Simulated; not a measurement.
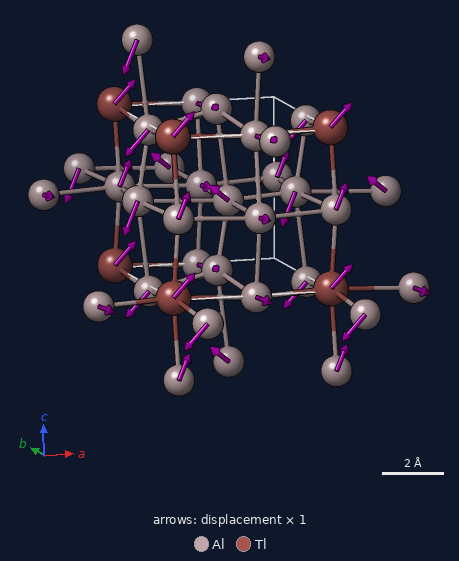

A relaxation of solid Al₇Tl (a generated structure, set up in P1) (coarse preliminary run). The starting structure is drawn; purple arrows show the displacements (the part carried along by the change of the cell is left out), at their true length.

The picture is a ball-and-stick view of the cell of the calculation, seen slightly off an axis.

Theory: DFT PBE, scalar-relativistic, plane waves, PAW. (plane-wave cutoff 420 eV; k-point mesh 4 × 4 × 4; occupations gaussian; smearing width 0.2 eV; no spin polarisation; cell and atoms relaxed; force threshold 0.025 eV/Å; at most 60 steps)

### Describe the change and its energy.

The largest move relative to the cell is that of an Al atom, 1.31 Å along [−1 0 −2]. By element the largest moves are Al 1.31 Å, Tl 1.13 Å. The drawn cell changes as follows: a 5.586 → 5.466 Å (−2.1 %), b 5.514 → 5.164 Å (−6.4 %), c 5.453 → 5.544 Å (+1.7 %), α 89.4° → 77.3°, β 91.1° → 83.5°, γ 89.8° → 83.7°; the volume changes by −10.0 %. Some distances before and after: Al–Al 4.480 → 2.990 Å, Al–Al 2.737 → 4.159 Å, Al–Al 3.999 → 2.865 Å, Al–Al 2.464 → 3.519 Å. Near contacts open: Al–Al (2.46 → 3.52 Å), Al–Al (2.74 → 4.16 Å), Al–Tl (2.83 → 3.79 Å). Bond angles that change, for instance: Al–Al–Al 179.7° → 123.1°, Al–Al–Al 102.4° → 59.2°, Tl–Al–Tl 174.1° → 131.1°. The space group stays P1 (No. 1). The energy falls by 383 meV per atom in 19 accepted moves (21 points after the start). The largest force component goes from 2.2 to 0.008 eV/Å. Pressure: 4.79 GPa at the start and 0.06 GPa at the end. The line search rejected the trial step at point 10 of the run, counted from 0. At 1 point the geometry stayed and the basis and grid were re-selected for the new cell (energy shift of 0.8 meV per atom at most each time). Cost: 5.8 min on 1 thread of Arm Neoverse V1, on a shared host, peak memory 0.48 GiB.
